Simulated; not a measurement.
# PbI2/CaI2: a barrier between doped leads, part 2 of 3

Wanted: conductance against doping for PbI2/CaI2. The lead is PbI2 1T layers and the layer set into it CaI2 1T layers, on a common net of side 4.49 Å (-2.0 % and +0.0 % against typed lattice constants near PBE's). Layer spacings come from each crystal relaxed along the normal on that net, and the joins take the mean spacing. The first steps treat the bulk crystals alone.

PBE+D3(BJ) DFT, plane waves, PAW files (the session's first sound run).

So far. Step 3 (The bulk crystal and its band edges, strain 0, crystal …): The searched edges give 3.40 eV, as on the mesh.

The structure was built from a prototype and need not be the compound's stable phase.

## Step 4: Relaxing along the normal, strain -0.0197, crystal PbI2 1T layers

This step: PBE+D3(BJ) DFT, plane waves, PAW files.

System of this step: PbI2. The structure is trigonal, space group P-3m1 (No. 164). Conventional cell: a = 4.490 Å, b = 4.490 Å, c = 6.980 Å, α = 90.00°, β = 90.00°, γ = 120.00°. I has 3 Pb at 3.19 Å nearest. Nearest to Pb lie 6 I at 3.19 Å. Farther neighbours and most contacts between anions are not listed.

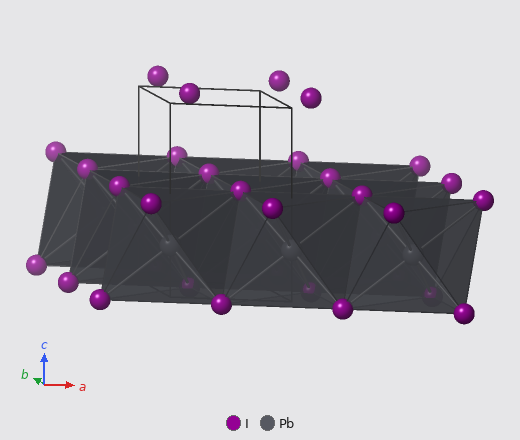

The cell of this step (iodine purple, lead dark grey). Bonds to atoms that aren't drawn are left out. 2×2×1 cells are drawn. Some periodic images of atoms are drawn too.

The crystal is held to the common net and relaxed along the normal.

File input.yaml:

```yaml
crystal:
  lattice:
    - [4.49, 0.0, 0.0]
    - [-2.245, 3.888454063, 0.0]
    - [0.0, 0.0, 6.98]
  atoms:
    - { symbol: I, position: [0.3333333333, 0.6666666667, 0.0] }
    - { symbol: Pb, position: [0.0, 0.0, 0.2664756447] }
    - { symbol: I, position: [0.6666666667, 0.3333333333, 0.5329512894] }
kpoints:
  mp_grid: { grid: [6, 6, 4] }
scf:
  occupations: { method: fixed }
  max_iter: 120
hamiltonian:
  xc: pbe
  dispersion: d3bj
output: {}
relax:
  f_tol: 0.01
  max_steps: 40
  cell: { fix: [a, b, angles] }
```

Launch:

```
dft run input.yaml --threads 8 --pin off --max-ram 16384MiB --backend cpu --events-out ev --progress --plain --runs-dir out
```

Numbers of over 12 decimals in the logs are rounded to 6 here.

Log:

```text
[...]
Crystal: 3 atoms, lattice volume = 121.865 Å³
Basis set: ecut = 420 eV, 2417 PW (Γ), exchange–correlation on 64×64×96 points (8 copies of the dense FFT grid, shifted against one another)
Bands: 29, of which v1, the nominal top of the filled ones, is band 24 counted from 1 (23 counted from 0)
Symmetry: 12 space group operations
[...]
k-points: 24 of 144
[...]
SCF iter   1: F=—  HF=-26935.079126 eV  |F-HF|=—  |Δ(HF+E_count)|=         —  Δρ=6.46e-4  dr2=3.89e-4  ethr=1.77e-3  ⟨swp⟩=5.2  Hψ=2611  notcnv=0  defer=60
[...]
SCF iter   6: F=-26935.077474 eV  HF=-26935.077474 eV  |F-HF|=4.75e-8  |Δ(HF+E_count)|=   2.80e-7  Δρ=8.87e-6  dr2=6.04e-8  ethr=2.08e-10  ⟨swp⟩=4.0  Hψ=3031  notcnv=0
SCF 1 converged in 6 iterations: F = -26935.077474 eV  dr2 = 6.04e-8
[...]
relax step   1: F+E_penalty+E_count = -26935.07747412 eV  Δ(F+E_penalty+E_count) = +0.000e0 eV  max|allowed force component| = 2.724e-1 eV/Å  Δτ_max = 0.0000 Å  P = +1.271 GPa  Ω = 121.865 Å³  fix = [a, b, alpha, beta, gamma]  reactions: a +1.298, b +1.298 GPa  (6 SCF iters, dr2 threshold 1.00e-7 eV, accepted)
Crystal: 3 atoms, lattice volume = 121.599 Å³
Basis set: ecut = 420 eV, 2381 PW (Γ), exchange–correlation on 64×64×96 points (8 copies of the dense FFT grid, shifted against one another)
[...]
SCF iter   6: F=-26935.088833 eV  HF=-26935.088833 eV  |F-HF|=3.69e-9  |Δ(HF+E_count)|=   2.62e-7  Δρ=4.43e-6  dr2=3.25e-8  ethr=6.25e-10  ⟨swp⟩=5.0  Hψ=2234  notcnv=0
SCF 2 converged in 6 iterations: F = -26935.088833 eV  dr2 = 3.25e-8
relax step   2: F+E_penalty+E_count = -26935.08883299 eV  Δ(F+E_penalty+E_count) = -1.136e-2 eV  max|allowed force component| = 1.404e-1 eV/Å  Δτ_max = 0.0936 Å  P = +0.125 GPa  Ω = 121.599 Å³  energy of the carried Pulay correction = +2.802e-5 eV  fix = [a, b, alpha, beta, gamma]  reactions: a +0.253, b +0.253 GPa  (6 SCF iters, dr2 threshold 3.00e-7 eV, accepted)
Crystal: 3 atoms, lattice volume = 122.402 Å³
[...]
SCF iter   5: F=-26935.094410 eV  HF=-26935.094410 eV  |F-HF|=1.43e-9  |Δ(HF+E_count)|=   2.33e-7  Δρ=5.24e-6  dr2=6.23e-8  ethr=6.25e-10  ⟨swp⟩=5.0  Hψ=2334  notcnv=0
SCF 3 converged in 5 iterations: F = -26935.094410 eV  dr2 = 6.23e-8
relax step   3: F+E_penalty+E_count = -26935.09440963 eV  Δ(F+E_penalty+E_count) = -5.577e-3 eV  max|allowed force component| = 5.692e-4 eV/Å  Δτ_max = 0.0397 Å  P = +0.405 GPa  Ω = 122.402 Å³  energy of the carried Pulay correction = -5.641e-5 eV  fix = [a, b, alpha, beta, gamma]  reactions: a +0.514, b +0.514 GPa  (5 SCF iters, dr2 threshold 3.00e-7 eV, accepted)
[...]
relax step   4: F+E_penalty+E_count = -26935.09492686 eV  Δ(F+E_penalty+E_count) = -5.172e-4 eV  max|allowed force component| = 3.698e-3 eV/Å  Δτ_max = 0.0084 Å  P = +0.295 GPa  Ω = 123.273 Å³  energy of the carried Pulay correction = -1.474e-4 eV  fix = [a, b, alpha, beta, gamma]  reactions: a +0.430, b +0.430 GPa  (4 SCF iters, dr2 threshold 8.90e-8 eV, accepted)
[...]
SCF iter   7: F=-26935.095064 eV  HF=-26935.095064 eV  |F-HF|=1.46e-11  |Δ(HF+E_count)|=  2.15e-10  Δρ=6.15e-8  dr2=8.85e-12  ethr=1.00e-12  ⟨swp⟩=5.2  Hψ=3520  notcnv=0
SCF 5 converged in 7 iterations: F = -26935.095064 eV  dr2 = 8.85e-12
relax step   5: F+E_penalty+E_count = -26935.09506426 eV  Δ(F+E_penalty+E_count) = -1.374e-4 eV  max|allowed force component| = 3.688e-3 eV/Å  Δτ_max = 0.0000 Å  P = +0.295 GPa  Ω = 123.273 Å³  fix = [a, b, alpha, beta, gamma]  reactions: a +0.429, b +0.429 GPa  stress off target by 2.67e-2 GPa on what of the cell is left free  SCF on the basis re-selected at this cell (its energy is not comparable with the rows above)  (7 SCF iters)
basis re-selected at this cell: Δ(F+E_penalty+E_count) = -1.374e-4 eV, ΔP = -0.000 GPa vs the last step (what re-selecting the basis moved, of the pressure what is left beyond the Pulay correction that the steps carried, after the strain that the cell walked since its last selection, with what the two solves' SCF thresholds leave and, on support functions, any second-order correction that the steps lacked; it is no m [...]
SCF converged after 7 iterations
Free energy (F): -26935.095064 eV
[...]
Internal energy: -26935.095064 eV  (E = F + TS)
E sigma→0 (E₀):  -26935.095064 eV
Fermi energy:    5.502933 eV
[...]
--- Forces (eV/Å), atoms counted from 1 ---
  atom   1  I      0.00000000    -0.00000000     0.00368761
  atom   2  Pb     0.00000000     0.00000000     0.00000000
  atom   3  I      0.00000000     0.00000000    -0.00368761
  max |Σ_I F_I| component: 4.34e-19 eV/Å
--- Stress (GPa, compression-positive) ---
        0.429347       0.000000       0.000000
       -0.000000       0.429347       0.000000
       -0.000000       0.000000       0.026683
  P = ⅓ Tr σ = 0.2951 GPa (2.951 kbar)
--- Relaxed structure (4 steps of the walk, 4 accepted, 1 SCFs on fresh bases) ---
[...]
cell:  # Å, volume = 123.2731 Å³
    - [4.490000, 0, 0]
    - [-2.245000, 3.888454, 0]
    - [0, 0, 7.060658]
  atoms:
    - { symbol: I, position: [0.333333, 0.666667, -0.00650871] }
    - { symbol: Pb, position: [0, 0, 0.2664756447] }
    - { symbol: I, position: [0.666667, 0.333333, 0.539460] }
```

The job ended after 3.3 s (8 threads of Arm Neoverse V1, shared host; peak memory 0.56 GiB; 22 s of CPU time).

Relaxation path:

```csv
step,energy less that of the first step (eV),largest force component (eV/Å),pressure (GPa),volume (Å³)
1,0.0000,0.2724,1.27,121.86
2,-0.0114,0.1404,0.13,121.60
3,-0.0169,0.0006,0.41,122.40
4,-0.0175,0.0037,0.30,123.27
5*,-0.0176,0.0037,0.30,123.27
```

Relaxation steps marked * repeat the geometry before them on a plane-wave basis chosen anew for their cell, so energy and pressure can jump there.

Forces are held to the 12 operations that the run works with; a distortion that breaks them can't arise in this run.

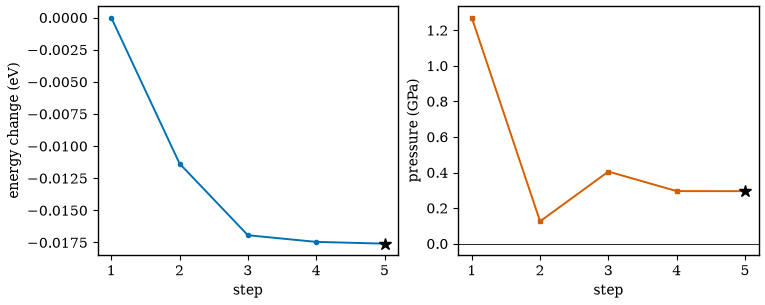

Energy and pressure along the relaxation. Stars mark steps on a basis chosen anew.

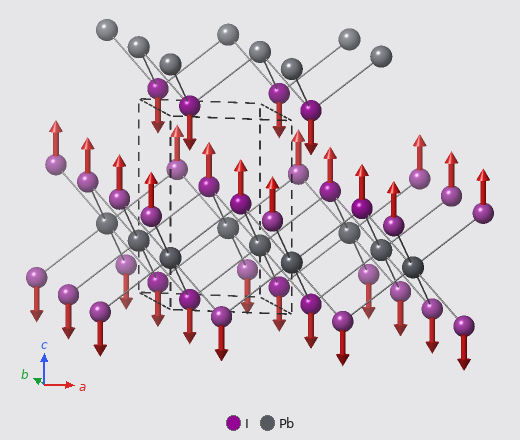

Displacements in the relaxation, exaggerated, measured against the changing cell; the longest in the cell stands for 0.05 Å. 2×2×1 cells are drawn. Some periodic images of atoms are drawn too.

```csv
"conventional cell, symmetrised",before,after,change
a (Å),4.490,4.490,+0.0 %
b (Å),4.490,4.490,+0.0 %
c (Å),6.980,7.061,+1.2 %
volume (Å³/atom),40.62,41.09,+1.2 %
```

The atoms that moved most (Å, as changes of fractional coordinates times the final cell):

```
atom     dx     dy      dz  length
  I3  0.000  0.000   0.046   0.046
  I1  0.000  0.000  -0.046   0.046
```

The relaxed structure:

```xyz
3
Lattice="4.4900 0.0000 0.0000 -2.2450 3.8885 0.0000 0.0000 0.0000 7.0607" Properties=species:S:1:pos:R:3 pbc="T T T"
I     0.0000    2.5923   -0.0460
Pb    0.0000    0.0000    1.8815
I     2.2450    1.2962    3.8089
```

Numbers from this step:

```
free energy  : -26935.0951 eV
Fermi energy : 5.503 eV
pressure     : 0.2951 GPa
```

The relaxation ends with a largest force component of 0.0037 eV/Å.

## Step 5: The bulk crystal and its band edges, strain -0.0197, crystal PbI2 1T layers

This step: PBE DFT, plane waves, PAW files.

The band edges of the next crystal.

File input.yaml:

```yaml
crystal:
  lattice:
    - [4.49, 0.0, 0.0]
    - [-2.245, 3.888454063, 0.0]
    - [0.0, 0.0, 7.0606575458]
  atoms:
    - { symbol: I, position: [0.3333333333, 0.6666666667, -0.0065087136] }
    - { symbol: Pb, position: [0.0, 0.0, 0.2664756447] }
    - { symbol: I, position: [0.6666666667, 0.3333333333, 0.539460003] }
kpoints:
  mp_grid: { grid: [6, 6, 4] }
  band_path: { path: [VBM, CBM], npoints: 24 }
scf:
  occupations: { method: fixed }
  max_iter: 120
hamiltonian:
  xc: pbe
output:
  eigenvalues: true
checkpoint:
  write: PbI2.run
  compress: false
  write_wavefunctions: false
```

Log:

```text
[...]
Crystal: 3 atoms, lattice volume = 123.273 Å³
Basis set: ecut = 420 eV, 2417 PW (Γ)
Bands: 29, of which v1, the nominal top of the filled ones, is band 24 counted from 1 (23 counted from 0)
Symmetry: 12 space group operations
[...]
k-points: 24 of 144
[...]
SCF iter   1: F=—  HF=-26934.167576 eV  |F-HF|=—  |Δ(HF+E_count)|=         —  Δρ=6.28e-4  dr2=4.04e-4  ethr=1.77e-3  ⟨swp⟩=5.4  Hψ=2588  notcnv=0  defer=63
[...]
SCF iter   6: F=-26934.165913 eV  HF=-26934.165913 eV  |F-HF|=1.03e-9  |Δ(HF+E_count)|=   1.57e-7  Δρ=4.21e-6  dr2=1.86e-8  ethr=2.08e-10  ⟨swp⟩=9.6  Hψ=3849  notcnv=0
SCF 1 converged in 6 iterations: F = -26934.165913 eV  dr2 = 1.86e-8
[...]
SCF converged after 6 iterations
Free energy (F): -26934.165913 eV
[...]
Internal energy: -26934.165913 eV  (E = F + TS)
E sigma→0 (E₀):  -26934.165913 eV
Fermi energy:    5.502931 eV
[...]
--- Band table (eV; the first three rows and the last of 24) ---
  k-point 0: bands = [... 20 lower, 4.4599, 4.5089, 4.5089, 4.5286, 8.0115, 8.7964, 8.7964, 11.9099, ... 1 higher]
  k-point 1: bands = [... 20 lower, 4.3483, 4.6424, 4.6424, 5.1563, 7.8629, 8.7011, 8.7011, 11.8274, ... 1 higher]
  k-point 2: bands = [... 20 lower, 4.2985, 4.7147, 4.7147, 5.5029, 7.7019, 8.6099, 8.6099, 11.6064, ... 1 higher]
  k-point 23: bands = [... 20 lower, 2.6338, 4.5572, 4.5572, 5.2150, 8.4916, 8.4916, 9.4225, 12.4962, ... 1 higher]
```

Wall time 3.6 s (8 threads); peak memory 0.52 GiB; 20 s of CPU time.

Numbers from this step:

* free energy: -26934.1659 eV
* gap on the k-mesh: 2.199 eV
* gap on path: 2.199 eV, by band count; negative where bands overlap
* edge places on path: 0, 0 1/A along the path

Levels at VBM (eV): -6.94, -2.25, -1.20, -1.20, -0.79, -0.79, 0.00, 2.20, 3.11, 3.11, 6.10, 7.30.

The searched edges give 2.20 eV, as on the mesh.

## Step 6: Conductance between doped leads, carrier density 2e20 electrons a cm³

This step: PBE DFT, plane waves, PAW files; ballistic transmission by layer matching, the first crystal as both leads.

System of this step: PbI2 (18) / CaI2 (3). The cell holds 21 atoms: 14 I, 6 Pb and 1 Ca. Cell: a = 4.490 Å, b = 4.490 Å, c = 49.218 Å, α = 90.0°, β = 90.0°, γ = 120.0°. Regions: 0: PbI2, 18 atoms (12 I and 6 Pb); 1: CaI2, 3 atoms (2 I and 1 Ca). The structure's axis is c. The cell carries charge −0.17186.

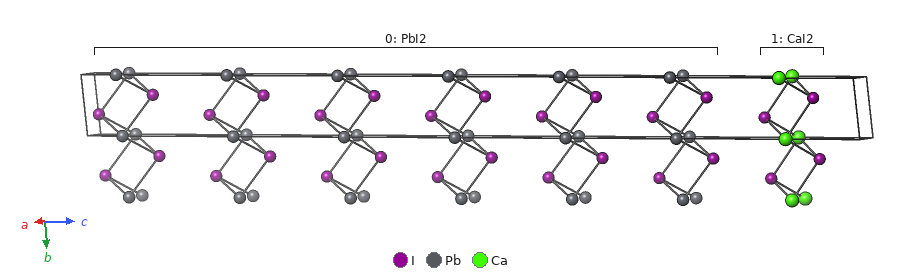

The cell of this step (iodine purple, lead dark grey, calcium green). 1×2×1 cells are drawn. Some periodic images of atoms are drawn too.

A background charge fills the lead's band edge, with occupations at 300 K and a denser mesh for the small Fermi surface.

File input.yaml:

```yaml
crystal:
  lattice:
    - [4.49, 0.0, 0.0]
    - [-2.245, 3.888454063, 0.0]
    - [0.0, 0.0, 49.2183261277]
  atoms:
    - { symbol: I, position: [0.3333333333, 0.6666666667, 0.0] }
    - { symbol: Pb, position: [0.0, 0.0, 0.0391612072] }
    - { symbol: I, position: [0.6666666667, 0.3333333333, 0.0783224145] }
    - { symbol: I, position: [0.3333333333, 0.6666666667, 0.1434558649] }
    - { symbol: Pb, position: [0.0, 0.0, 0.1826170722] }
    - { symbol: I, position: [0.6666666667, 0.3333333333, 0.2217782794] }
    - { symbol: I, position: [0.3333333333, 0.6666666667, 0.2869117299] }
    - { symbol: Pb, position: [0.0, 0.0, 0.3260729371] }
    - { symbol: I, position: [0.6666666667, 0.3333333333, 0.3652341444] }
    - { symbol: I, position: [0.3333333333, 0.6666666667, 0.4303675948] }
    - { symbol: Pb, position: [0.0, 0.0, 0.4695288021] }
    - { symbol: I, position: [0.6666666667, 0.3333333333, 0.5086900093] }
    - { symbol: I, position: [0.3333333333, 0.6666666667, 0.5738234598] }
    - { symbol: Pb, position: [0.0, 0.0, 0.612984667] }
    - { symbol: I, position: [0.6666666667, 0.3333333333, 0.6521458743] }
    - { symbol: I, position: [0.3333333333, 0.6666666667, 0.7172793247] }
    - { symbol: Pb, position: [0.0, 0.0, 0.756440532] }
    - { symbol: I, position: [0.6666666667, 0.3333333333, 0.7956017392] }
    - { symbol: I, position: [0.3333333333, 0.6666666667, 0.8621515419] }
    - { symbol: Ca, position: [0.0, 0.0, 0.8978008696] }
    - { symbol: I, position: [0.6666666667, 0.3333333333, 0.9334501973] }
total_charge: -0.17186
kpoints:
  mp_grid: { grid: [12, 12, 3] }
scf:
  occupations: { method: fermi_dirac, width: 0.02585 }
  max_iter: 120
hamiltonian:
  xc: pbe
output:
  eigenvalues: true
  transmission: { leads: [[7, 10]], kmesh: [24, 24] }
  write_potential: true
  write_density: true
  volumetric_format: npy
```

Log:

```text
[...]
Crystal: 21 atoms, lattice volume = 859.311 Å³
Basis set: ecut = 420 eV, 16815 PW (Γ)
Bands: 200, of which v1, the nominal top of the filled ones, is band 166 counted from 1 (165 counted from 0)
Symmetry: 12 space group operations
[...]
k-points: 50 of 432
[...]
SCF iter   1: F=—  HF=-178451.240607 eV  |F-HF|=—  |Δ(HF+E_count)|=         —  Δρ=1.21e-3  dr2=3.46e-2  ethr=1.77e-3  ⟨swp⟩=10.0  Hψ=49549  notcnv=0  defer=88
[...]
SCF iter  10: F=-178451.228914 eV  HF=-178451.228914 eV  |F-HF|=4.14e-8  |Δ(HF+E_count)|=   1.75e-8  Δρ=8.43e-7  dr2=4.96e-8  ethr=3.01e-11  ⟨swp⟩=13.2  Hψ=41283  notcnv=0
SCF 1 converged in 10 iterations: F = -178451.228914 eV  dr2 = 4.96e-8
[...]
transmission: 381 of 3782 steps passed
transmission: 769 of 3782 steps passed
[...]
transmission: 3782 of 3782 steps passed
Second SCF, for the conductance: iteration 1, dr2 1.452e-4 eV
Second SCF, for the conductance: iteration 2, dr2 5.680e-5 eV
Second SCF, for the conductance: iteration 3, dr2 1.780e-5 eV
Second SCF, for the conductance: iteration 4, dr2 1.151e-6 eV
Second SCF, for the conductance: iteration 5, dr2 4.926e-8 eV
transmission: 381 of 3782 steps passed
transmission: 769 of 3782 steps passed
[...]
transmission: 3782 of 3782 steps passed
SCF converged after 10 iterations
Free energy (F): -178451.228914 eV
[...]
Internal energy: -178451.224235 eV  (E = F + TS)
E sigma→0 (E₀):  -178451.226575 eV
Entropy (-TS):   -0.004679 eV (-0.223 meV/atom)
Fermi energy:    7.901328 eV
[...]
--- Band table (eV; the first three rows and the last of 50) ---
  k-point 0: bands = [... 162 lower, 4.9294, 5.1948, 5.2965, 5.4146, 7.6517, 7.6934, 7.7349, 7.8230, ... 30 higher]
  k-point 1: bands = [... 162 lower, 5.0110, 5.1508, 5.3186, 5.4096, 7.6565, 7.6811, 7.7477, 7.8141, ... 30 higher]
  k-point 2: bands = [... 162 lower, 5.0851, 5.2085, 5.2873, 5.3466, 7.8900, 7.9015, 7.9504, 7.9965, ... 30 higher]
  k-point 49: bands = [... 162 lower, 4.7411, 4.8867, 5.0274, 5.1237, 8.4720, 8.4720, 8.5882, 8.5882, ... 30 higher]
--- Transmission ---
  basis      : 151 plane waves across, 62 finite elements along
  points     : 61, standing for a mesh of 24 x 24
  filling    : by a second SCF (5 iterations) under fermi_dirac of width 0.025852 eV on a mesh of 24 x 24 x 3, whose Fermi level is 7.896846 eV
  energies   : 41 from -0.517040 to 0.517040 eV about the Fermi level, 0.025852 eV apart; the leads are filled to 0.000000 eV, and channels, transmission and decay are at -0.000000 eV
  crystal 0  : I2Pb1, at the sites [7, 10], period 7.0607 Å, over 42.36 Å; its Hamiltonian steps by up to 8.1 meV
    offset         : up to 0.0000 Å between an atom of the period and one for which it stands
    filled         : 2.1 meV over the level at which it is neutral
    channels       : 3.298611e-2 a spin
    conductance    : 1.2422e13 S/m² at 300 K; may be off by some 0.0 % by where its bands' edges are placed, 46.2 % from the k-mesh, 1.2 % from the distance to neutral
    slowest decay  : 0.1093 /Å at (0.2500, 0.0000)
  junction   : crystal 0 to crystal 0, 19.58 to 61.74 Å
    transmission   : 4.304717e-3 a spin
    conductance    : 1.3806e12 S/m² at 300 K (2.1948e12 on every other point, 1.3639e12 on every other energy)
    error estimate : 1.2 % from the energy spacing and 0.0 % from band edges of the leads and from resonances (wavevectors taken as independent; lower de), 70.0 % from the k-mesh, 34.4 % from the steps of its leads' Hamiltonians or their offsets (lay more layers), 0.4 % from the distance to neutral
    resistance     : 6.4382e-1 Ω µm² beyond half of each lead's own
```

Wall time 22 min (8 threads); peak memory 15 GiB; 2.5 h of CPU time.

This step gave:

* free energy: -178451.2289 eV
* Fermi energy: 7.901 eV
* transmission at the Fermi level, one spin: 0.004305
* lead channels at the Fermi level, one spin: 0.03299
* step of the lead's Hamiltonian over a period: 8.1 meV
* ballistic conductance of the lower lead: 1.24e13 S/m²
* junction conductance: 1.38e12 S/m²
* error estimates by source, in the log's order: 1.2, 0, 70, 34.4, 0.4 %
* resistance-area product beyond the leads: 0.6438 Ω um²

One spin. Table of transmission, zone mean by energy, zero at the Fermi level of the second SCF:

| energy (eV) | transmission, zone mean |
| --- | --- |
| -0.517 | 0 |
| -0.465 | 0 |
| -0.388 | 0 |
| -0.336 | 0 |
| -0.284 | 0 |
| -0.207 | 4.0e-4 |
| -0.155 | 0.00319 |
| -0.103 | 0.00160 |
| -0.026 | 0.00246 |
| 0.000 | 0.00430 |
| 0.026 | 0.00257 |
| 0.103 | 0.00107 |
| 0.155 | 0.00334 |
| 0.207 | 0.00592 |
| 0.284 | 0.0417 |
| 0.336 | 0.0946 |
| 0.388 | 0.102 |
| 0.465 | 0.158 |
| 0.517 | 0.177 |

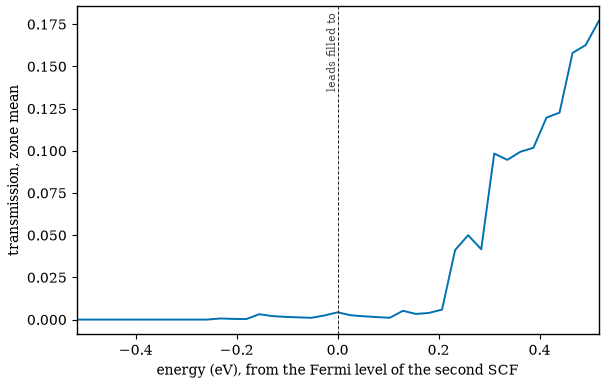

Transmission, zone mean against energy.

One spin. Open channels, zone mean against energy, zero at the Fermi level of the second SCF:

```
energy (eV)  open channels, zone mean
     -0.517                         0
     -0.465                         0
     -0.388                         0
     -0.336                         0
     -0.284                         0
     -0.207                   0.00174
     -0.155                    0.0122
     -0.103                    0.0122
     -0.026                    0.0226
      0.000                    0.0330
      0.026                    0.0330
      0.103                    0.0312
      0.155                    0.0833
      0.207                     0.156
      0.284                     0.245
      0.336                     0.401
      0.388                     0.422
      0.465                     0.667
      0.517                     0.812
```

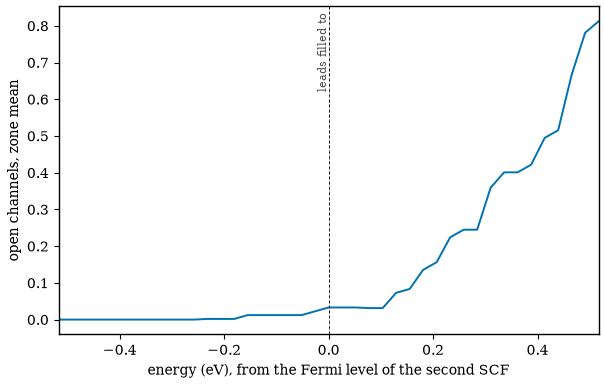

Open channels, zone mean against energy.

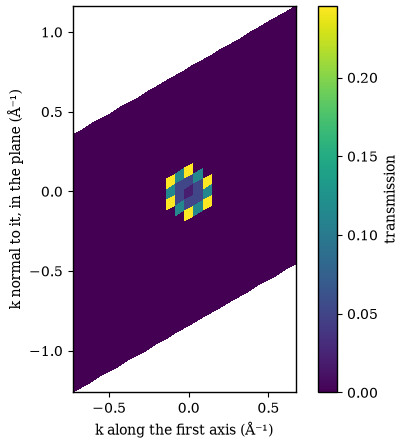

Transmission over k1 and k2. At -0.0000 eV from the Fermi level.

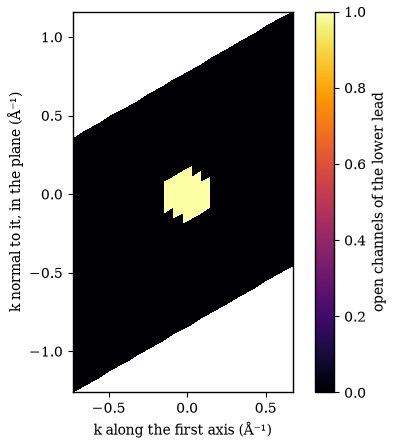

Open channels of the lower lead over k1 and k2. At -0.0000 eV from the Fermi level.

G = 1.4e12 S/m² (1/G = 0.724 Ω µm²). The largest error estimate is 70 %, from the mesh across the current. In the worse lead the potential repeats within 8.1 meV, which the program lets pass, though it still puts 34 % of error on the junction's conductance through them.

(Continued in part 3 of 3.)

[Logs are printed without paths, hosts, clocks, repeated set-up lines and the standing remarks that a program may print on its own settings, such as how far it seeks lower states.]

[Hosts, paths, dates, database ids (printed as entryN), source tags and the programs' standing remarks are cut or masked in the printed files.]
